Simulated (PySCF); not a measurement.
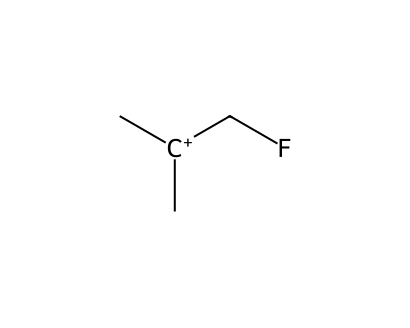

The species has charge +1 and is a spin singlet. Computed geometry: GFN2-xTB optimisation. No frequency run is at hand to confirm it as a minimum. Properties computed with PBE0/def2-SVPD, gas phase (PySCF 2.14.0). Excitations: vertical, linear response.

Predict the main results.

The species is C₄H₈F⁺ (`C[C+](C)CF`).
- HOMO energy (Kohn–Sham orbital): −15.58 eV
- LUMO energy (Kohn–Sham orbital): −8.98 eV
- HOMO–LUMO gap: 6.60 eV
- mean static polarisability: 47.2 bohr³
- lowest vertical singlet excitation: 5.10 eV
- its oscillator strength: 0.000
- brightest of the 6 lowest singlets: 7.06 eV
- its oscillator strength: 0.24

Cost: the TDDFT PBE0/def2-SVPD run behind this (13 atoms in its input) took 14 s of wall time on one thread of Arm Neoverse V1, with a peak memory of 0.69 GiB. The host was shared with other jobs, which can slow a run.
